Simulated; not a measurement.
**BFH2O: molecular dynamics**

Purpose: to follow the molecule's vibrations and see whether its bonds hold. The start is relaxed first. Runs: 250 steps of 0.5 fs under a Nosé-Hoover thermostat at 400 K; 250 steps of 0.5 fs at constant energy, with velocities drawn for 300 K. SMILES of the start: OBF.

All numbers below are computed with an electronic-structure code (RKS r2SCAN-D4/def2-SVP).

### Step 1. The system as given

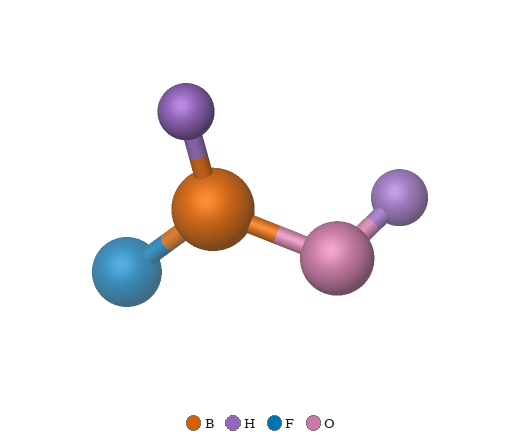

Start, viewed from a chosen angle; boron orange, hydrogen purple, fluorine blue, oxygen pink.

Coordinates:

```xyz
5

B     0.0000    0.0000    0.0000
H     0.0000    0.0000    1.1900
F     1.1431    0.0000   -0.6600
O    -1.2211    0.0000   -0.7050
H    -1.7308   -0.8467   -0.4965
```

### Step 2. Relaxing the start

File input.yaml:

```yaml
crystal:
  periodic: [false, false, false]
  atoms:
    - { symbol: B, position_ang: [0.0, 0.0, 0.0] }
    - { symbol: H, position_ang: [0.0, 0.0, 1.19] }
    - { symbol: F, position_ang: [1.1431, 0.0, -0.66] }
    - { symbol: O, position_ang: [-1.2211, 0.0, -0.705] }
    - { symbol: H, position_ang: [-1.7308, -0.8467, -0.4965] }
basis:
  gaussian: { orbitals: def2-SVP }
hamiltonian:
  xc: r2scan
  dispersion: d4
relax:
  f_tol: 0.02
  max_steps: 40
output:
  orbitals: {}
```

The run is started by

```
$ dft run input.yaml --threads 1 --pin off --max-ram 2048MiB --backend cpu --events-out ev --progress --plain --runs-dir out
```

Standard output, cut to the lines that bear on the results:

```text
Warning: RAYON_NUM_THREADS=1 ignored (pool sized by the plan → 1); use --threads N
[...]
Functional definition: r2SCAN
[...]
561 factors; their error is unknown
[...]
mean field -5468.23009354 eV, -200.9537494380 hartree, gradient 2.2e-5 eV, S^2 0.000000; 0 other end points of the search recorded, 0 dependent functions left out
[...]
reference -5468.23010086 eV, -200.9537497072 hartree; 12, 12 occupied and 40, 40 virtual orbitals, 561 factors
relax step   1: F+E_penalty+E_count = -5468.23958106 eV  Δ(F+E_penalty+E_count) = +0.000e0 eV  max|allowed force component| = 1.919e0 eV/Å  Δτ_max = 0.0000 Å  (23 SCF iters, accepted)
[...]
relax step   7: F+E_penalty+E_count = -5468.73890348 eV  Δ(F+E_penalty+E_count) = -1.788e-4 eV  max|allowed force component| = 5.131e-2 eV/Å  Δτ_max = 0.0070 Å  (27 SCF iters, accepted)
[...]
relax step   8: F+E_penalty+E_count = -5468.73897663 eV  Δ(F+E_penalty+E_count) = -7.315e-5 eV  max|allowed force component| = 6.184e-3 eV/Å  Δτ_max = 0.0019 Å  (20 SCF iters, accepted)
561 factors; their error is unknown
mean field -5468.72946401 eV, -200.9721009645 hartree, gradient 1.5e-5 eV, S^2 0.000000; 1 other end points of the search recorded, 0 dependent functions left out
[...]
reference -5468.72947123 eV, -200.9721012299 hartree; 12, 12 occupied and 40, 40 virtual orbitals, 561 factors
Total energy: -5468.73898385 eV, -200.9724508120 hartree
Atom 0 at     0.001954    -0.081291    -0.040371 Å, force    -0.006184    -0.001608    -0.002431 eV/Å
Atom 1 at    -0.033858    -0.125675     1.167489 Å, force     0.001858     0.000529    -0.000960 eV/Å
Atom 2 at     1.144681     0.221539    -0.641052 Å, force     0.000475     0.000143     0.001349 eV/Å
Atom 3 at    -1.062939    -0.323971    -0.829235 Å, force     0.004248     0.001018     0.001189 eV/Å
Atom 4 at    -1.858638    -0.537303    -0.328331 Å, force    -0.000397    -0.000081     0.000853 eV/Å
Dipole moment:    -0.417205    -0.112059     0.270197 e Å
```

Run time: 12 s. Hardware: 1 thread of Arm Neoverse V2, shared host; peak memory 0.13 GiB.

The steps of the relaxation:

```csv
step,energy from step 1 (eV),largest force component (eV/Å)
1,0.0000,1.9194
2,-0.1896,2.3088
3,-0.3108,2.3914
4,-0.4257,1.5073
5,-0.4774,0.4980
6,-0.4991,0.0916
7,-0.4993,0.0513
8,-0.4994,0.0062
```

Step 1 is the start.

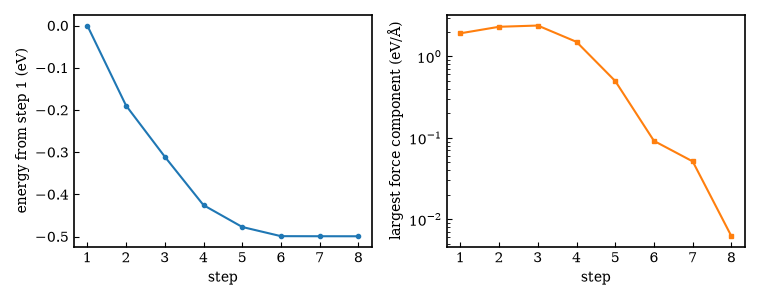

How energy and force went from step to step.

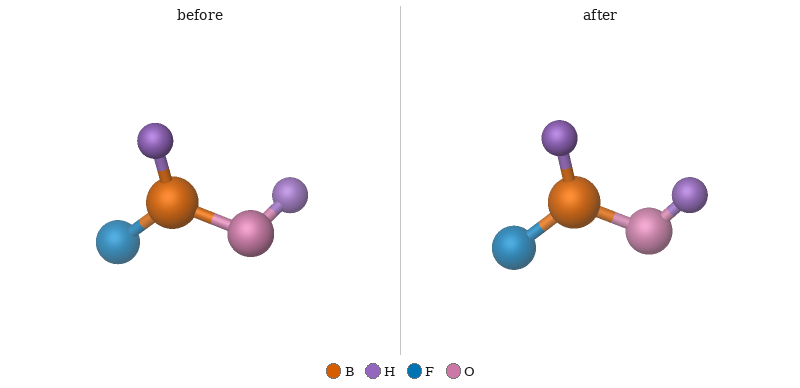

The structure before (left) and after (right), drawn at the same scale.

After: Bond lengths: B1–H2 1.209 Å, B1–F3 1.326 Å, B1–O4 1.347 Å, O4–H5 0.964 Å. Angles: H2–B1–F3 119.1°, H2–B1–O4 123.7°, F3–B1–O4 117.2°, B1–O4–H5 112.8°.

### Step 3. Run 1

250 steps of 0.5 fs under a Nosé-Hoover thermostat at 400 K, from the relaxed start.

File input.yaml:

```yaml
crystal:
  periodic: [false, false, false]
  atoms:
    - { symbol: B, position_ang: [0.001954, -0.081291, -0.040371] }
    - { symbol: H, position_ang: [-0.033858, -0.125675, 1.167489] }
    - { symbol: F, position_ang: [1.144681, 0.221539, -0.641052] }
    - { symbol: O, position_ang: [-1.062939, -0.323971, -0.829235] }
    - { symbol: H, position_ang: [-1.858638, -0.537303, -0.328331] }
basis:
  gaussian: { orbitals: def2-SVP }
hamiltonian:
  xc: r2scan
  dispersion: d4
md:
  timestep: 0.5
  n_steps: 250
  ensemble: nvt_nose_hoover
  temperature: 400.0
  initial_velocities: maxwell_boltzmann
  seed: 412100
  nose_hoover: { tau: 100.0, chain_length: 1 }
```

The run is started by

```
$ dft run input.yaml --threads 1 --pin off --max-ram 2048MiB --backend cpu --events-out ev --progress --plain --runs-dir out
```

Standard output, cut to the lines that bear on the results:

```text
Warning: RAYON_NUM_THREADS=1 ignored (pool sized by the plan → 1); use --threads N
[...]
[... 1 set-up line as earlier in the session ...]
[...]
561 factors; their error is unknown
[...]
mean field -5468.72946929 eV, -200.9721011583 hartree, gradient 2.6e-5 eV, S^2 0.000000; 0 other end points of the search recorded, 0 dependent functions left out
[...]
reference -5468.72947652 eV, -200.9721014240 hartree; 12, 12 occupied and 40, 40 virtual orbitals, 561 factors
md step     0: t =     0.00 fs  T =   400.0 K  F+E_penalty+E_count = -5468.73898190 eV  E_kin = 0.155112 eV  conserved = -5468.58386990 eV  (23 SCF iters)
[...]
md step    18: t =     9.00 fs  T =   102.6 K  F+E_penalty+E_count = -5468.62319095 eV  E_kin = 0.039778 eV  conserved = -5468.58353550 eV  (27 SCF iters)
[...]
md step    36: t =    18.00 fs  T =   320.3 K  F+E_penalty+E_count = -5468.70647696 eV  E_kin = 0.124199 eV  conserved = -5468.58358596 eV  (27 SCF iters)
[...]
md step    54: t =    27.00 fs  T =    71.3 K  F+E_penalty+E_count = -5468.60831569 eV  E_kin = 0.027635 eV  conserved = -5468.58318815 eV  (27 SCF iters)
[...]
md step    72: t =    36.00 fs  T =   296.4 K  F+E_penalty+E_count = -5468.69288118 eV  E_kin = 0.114925 eV  conserved = -5468.58313489 eV  (24 SCF iters)
md step    73: t =    36.50 fs  T =   278.0 K  F+E_penalty+E_count = -5468.68548149 eV  E_kin = 0.107811 eV  conserved = -5468.58304616 eV  (26 SCF iters)
md step    74: t =    37.00 fs  T =   270.3 K  F+E_penalty+E_count = -5468.68234421 eV  E_kin = 0.104817 eV  conserved = -5468.58309197 eV  (27 SCF iters)
```

### Step 4. More of the same log: dynamics from the start

Output, continued, cut to the lines that bear on the results:

```text
md step    75: t =    37.50 fs  T =   271.4 K  F+E_penalty+E_count = -5468.68275475 eV  E_kin = 0.105254 eV  conserved = -5468.58325396 eV  (26 SCF iters)
[...]
md step    99: t =    49.50 fs  T =   232.7 K  F+E_penalty+E_count = -5468.66410711 eV  E_kin = 0.090250 eV  conserved = -5468.58293732 eV  (27 SCF iters)
[...]
md step   123: t =    61.50 fs  T =    53.8 K  F+E_penalty+E_count = -5468.58880275 eV  E_kin = 0.020844 eV  conserved = -5468.58296879 eV  (27 SCF iters)
[...]
md step   147: t =    73.50 fs  T =   333.3 K  F+E_penalty+E_count = -5468.69044031 eV  E_kin = 0.129242 eV  conserved = -5468.58367427 eV  (27 SCF iters)
[...]
md step   169: t =    84.50 fs  T =   262.3 K  F+E_penalty+E_count = -5468.65687507 eV  E_kin = 0.101698 eV  conserved = -5468.58306936 eV  (27 SCF iters)
md step   170: t =    85.00 fs  T =   313.0 K  F+E_penalty+E_count = -5468.67645506 eV  E_kin = 0.121380 eV  conserved = -5468.58342480 eV  (28 SCF iters)
```

### Step 5. More of the same log: dynamics from the start

Output, continued, cut to the lines that bear on the results:

```text
md step   171: t =    85.50 fs  T =   356.4 K  F+E_penalty+E_count = -5468.69300337 eV  E_kin = 0.138211 eV  conserved = -5468.58367514 eV  (27 SCF iters)
[...]
md step   191: t =    95.50 fs  T =    89.1 K  F+E_penalty+E_count = -5468.57894174 eV  E_kin = 0.034545 eV  conserved = -5468.58303442 eV  (28 SCF iters)
[...]
md step   211: t =   105.50 fs  T =   368.0 K  F+E_penalty+E_count = -5468.67908005 eV  E_kin = 0.142694 eV  conserved = -5468.58288534 eV  (27 SCF iters)
[...]
md step   231: t =   115.50 fs  T =   118.8 K  F+E_penalty+E_count = -5468.57281098 eV  E_kin = 0.046071 eV  conserved = -5468.58325472 eV  (27 SCF iters)
[...]
md step   249: t =   124.50 fs  T =   499.9 K  F+E_penalty+E_count = -5468.70878884 eV  E_kin = 0.193860 eV  conserved = -5468.58372405 eV  (27 SCF iters)
[...]
md step   250: t =   125.00 fs  T =   472.3 K  F+E_penalty+E_count = -5468.69704178 eV  E_kin = 0.183152 eV  conserved = -5468.58368621 eV  (25 SCF iters)
Total energy: -5468.69704902 eV, -200.9709097354 hartree
Atom 0 at    -0.007684    -0.090472    -0.034012 Å, force     0.944590     0.334381    -0.180426 eV/Å
Atom 1 at     0.062024    -0.105307     1.172267 Å, force    -0.439566    -0.115535     0.030126 eV/Å
Atom 2 at     1.148505     0.225701    -0.642360 Å, force    -0.547517    -0.213084     0.040903 eV/Å
Atom 3 at    -1.064166    -0.328008    -0.828037 Å, force     0.314760     0.126779    -0.226989 eV/Å
Atom 4 at    -1.903768    -0.473576    -0.395684 Å, force    -0.272267    -0.132541     0.336386 eV/Å
Dipole moment:    -0.473408    -0.103306     0.256028 e Å
```

Run time: 5.1 min. Hardware: 1 thread of Arm Neoverse V2, shared host; peak memory 0.1 GiB.

### Step 6. What the atoms did

The trajectory, every 13 steps (energies from step 0):

```csv
time (fs),T (K),potential energy change (meV/atom),conserved energy change (meV/atom)
0.0,400,0.0,0.00
6.5,61,26.5,0.20
13.0,251,11.7,0.04
19.5,250,12.1,0.16
26.0,97,24.0,0.05
32.5,274,10.7,0.17
39.0,256,12.5,0.03
45.5,97,25.2,0.18
52.0,347,6.2,0.04
58.5,144,22.9,0.19
65.0,181,20.2,0.06
71.5,323,10.2,0.15
78.0,142,25.1,0.11
84.5,262,16.4,0.16
91.0,359,10.4,0.05
97.5,69,33.6,0.19
104.0,372,11.2,0.13
110.5,286,19.6,0.13
117.0,142,31.7,0.17
123.5,487,6.7,0.13
125.0,472,8.4,0.04
```

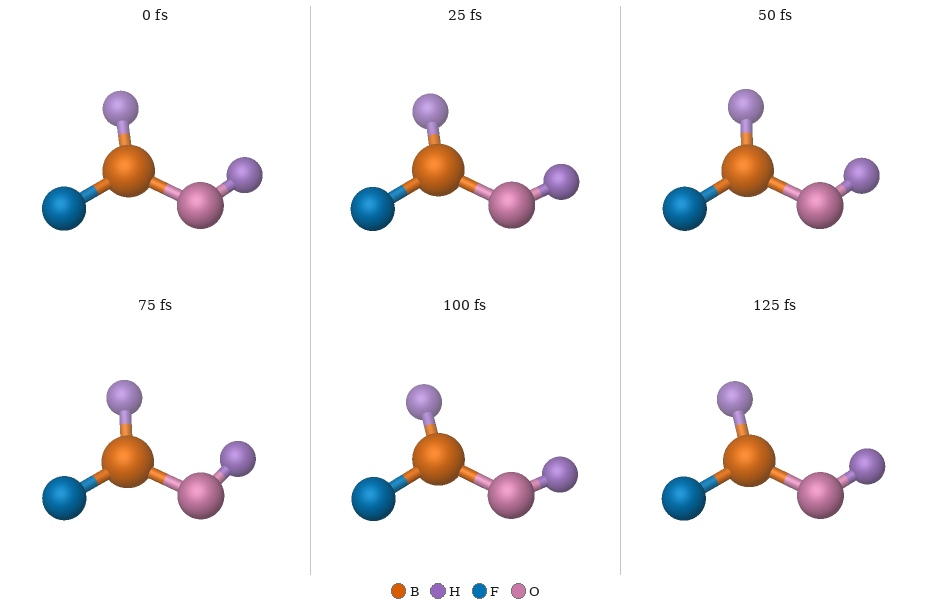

The system at six times, viewed from a chosen angle. Sticks join atoms within a bonding distance in each frame.

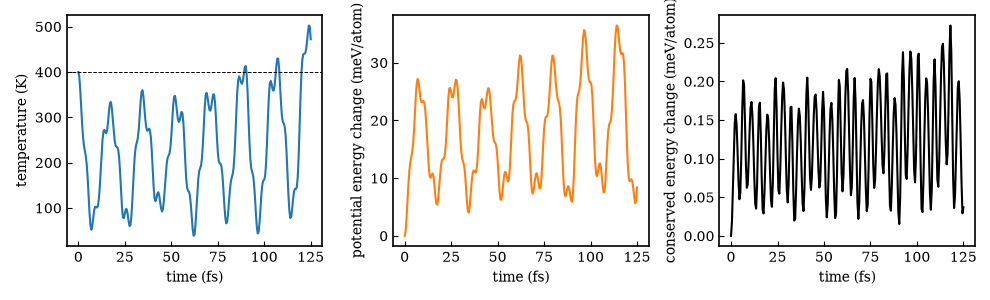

Time series of the run, each on its own scale. The dashed line is the set temperature.

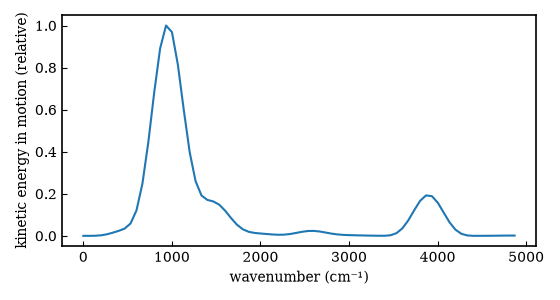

Power spectrum of the mass-weighted velocities; a run of 125 fs resolves no finer than about 530 cm⁻¹.

Maxima of the velocity power spectrum (cm⁻¹, relative height; resolution about 530 cm⁻¹): 930 (100).

(Part 1 of 2 ends here.)
